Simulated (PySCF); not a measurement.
**NMR shielding calculation of C3H10O2Si2**

System: C3H10O2Si2.
Method: GIAO PBE0/pcSseg-1 NMR shielding, non-relativistic, gas phase (PySCF 2.14.0).

The geometry comes from this level: GFN2-xTB. Figures and captions count atoms from 1; the log counts them from 0 in places.

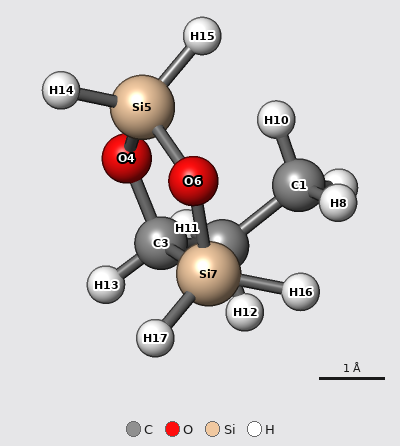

*The structure (ball-and-stick view, seen at a tilt; atoms are numbered from 1 in the order of the input).*

Key numbers:

| quantity | value |
| --- | --- |
| outcome | converged |
| total energy | −849.267404 hartree |
| HOMO | −7.96 eV |
| LUMO | 0.24 eV |
| dipole moment | 1.24 D |
| isotropic shielding, C | 117.9 to 177.1 ppm |
| isotropic shielding, O | 283.2 to 286.2 ppm |
| isotropic shielding, Si | 358.7 to 372.1 ppm |
| isotropic shielding, H | 26.6 to 30.8 ppm |
| hardware | 1 CPU thread, shared host |
| wall time | 20 s |
| peak memory | 0.86 GiB |

The input:
```
{"job": {"xc": "PBE0", "basis": "pcSseg-1", "kind": "nmr", "pop": false}, "charge": 0, "multiplicity": 1}
C      1.793328    -0.729461     0.080502
C      1.408534     0.655604    -0.421442
C     -0.087044     0.950374    -0.284816
O     -0.466639     0.888543     1.089809
Si    -1.613513    -0.163036     1.538447
O     -2.051892    -0.806374     0.079758
Si    -1.297167    -0.221186    -1.231072
H      1.295061    -1.504302    -0.496829
H      2.868775    -0.873372    -0.000091
H      1.507290    -0.838145     1.123725
H      1.966611     1.403985     0.148056
H      1.674809     0.762805    -1.475685
H     -0.244679     1.993391    -0.592014
H     -2.771930     0.537801     2.063273
H     -1.075807    -1.262539     2.322457
H     -0.664656    -1.330094    -1.928653
H     -2.248080     0.548038    -2.025334
```

The first line tells a small driver script what to run in PySCF; the rest is the geometry in Å.

Command:
```bash
OMP_NUM_THREADS=1 python <driver script> task.json out
```

The program's output:
```
coarse grid: 14880 points
cycle   1  E = -849.0276293976  dE =  9.451e-01  |g| = 9.876e-01  |ddm| = 3.723e+00
cycle   2  E = -848.7437160857  dE =  2.839e-01  |g| = 1.570e+00  |ddm| = 2.219e+00
cycle   3  E = -849.2034400350  dE = -4.597e-01  |g| = 9.897e-02  |ddm| = 1.577e+00
cycle   4  E = -849.2049687962  dE = -1.529e-03  |g| = 5.196e-02  |ddm| = 1.224e-01
cycle   5  E = -849.2055938145  dE = -6.250e-04  |g| = 1.096e-02  |ddm| = 4.808e-02
cycle   6  E = -849.2056143206  dE = -2.051e-05  |g| = 4.317e-03  |ddm| = 1.300e-02
cycle   7  E = -849.2056176467  dE = -3.326e-06  |g| = 8.556e-04  |ddm| = 3.758e-03
final grid: 133616 points
cycle   8  E = -849.2673759246  dE = -2.405e-05  |g| = 1.204e-02  |ddm| = 2.435e-02
cycle   9  E = -849.2673449612  dE =  3.096e-05  |g| = 1.771e-02  |ddm| = 2.085e-02
cycle  10  E = -849.2674033112  dE = -5.835e-05  |g| = 1.141e-03  |ddm| = 1.296e-02
cycle  11  E = -849.2674035896  dE = -2.784e-07  |g| = 1.984e-04  |ddm| = 1.141e-03
cycle  12  E = -849.2674035984  dE = -8.723e-09  |g| = 5.085e-05  |ddm| = 2.321e-04
cycle  13  E = -849.2674035988  dE = -4.552e-10  |g| = 2.472e-05  |ddm| = 6.648e-05
```

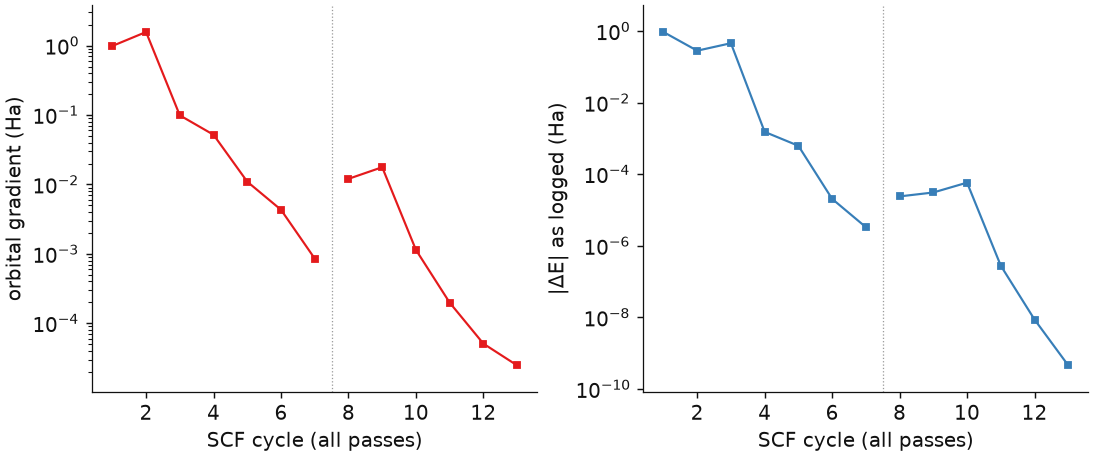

*Convergence of the self-consistent field: orbital gradient and size of the energy change against the SCF cycle. The dotted line marks the change from a coarse to the final integration grid.*

The first 7 cycles use a coarse grid, the final grid takes over at cycle 8, and the field converges after 13 cycles in all.

```
converged SCF energy = -849.2674035988

GIAO shielding tensors (ppm)
atom      isotropic    diamagn.    paramagn.     s11        s22        s33       span
  0 C      177.148     249.679     -72.531    166.082    177.740    187.623     21.541
  1 C      156.157     247.188     -91.031    146.446    152.052    169.973     23.526
  2 C      117.945     250.283    -132.338     86.418    103.976    163.442     77.025
  3 O      286.173     399.439    -113.266    227.460    271.702    359.356    131.896
  4 Si     358.732     881.424    -522.692    340.493    346.013    389.691     49.198
  5 O      283.249     399.166    -115.917    221.899    268.597    359.252    137.353
  6 Si     372.089     880.999    -508.910    341.329    351.070    423.866     82.537
  7 H       30.849      31.976      -1.127     25.929     30.232     36.386     10.457
  8 H       30.648      29.005       1.643     25.808     27.616     38.521     12.713
  9 H       30.482      31.888      -1.406     25.548     30.778     35.119      9.570
 10 H       29.386      30.365      -0.979     24.455     28.105     35.598     11.143
 11 H       30.397      31.054      -0.657     26.245     28.327     36.619     10.374
 12 H       27.252      31.453      -4.201     22.843     26.469     32.445      9.602
 13 H       26.616      29.031      -2.415     22.867     23.417     33.565     10.699
 14 H       26.606      30.283      -3.677     23.047     24.210     32.561      9.514
 15 H       26.664      30.482      -3.817     23.423     25.230     31.340      7.916
 16 H       26.789      29.638      -2.850     23.106     24.264     32.997      9.891
```

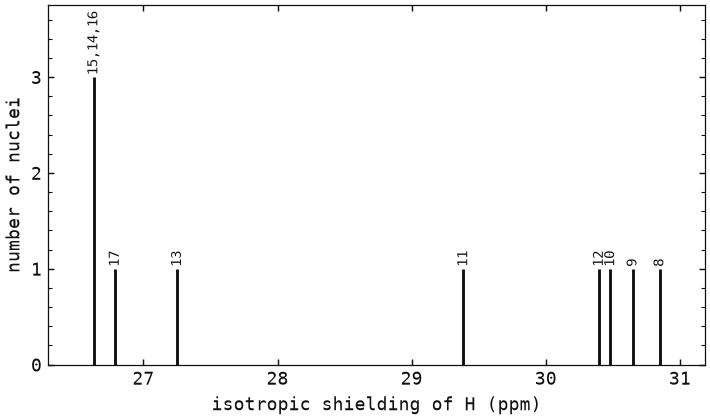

*Isotropic shieldings of the hydrogen nuclei in this fixed geometry, labelled by atom number; shielding grows to the right, so chemical shift grows to the left.*

The least shielded is H15 (26.6 ppm), the most shielded H8 (30.8 ppm).

Hardware used: one thread of AMD EPYC 7B13. The machine was shared with other jobs.
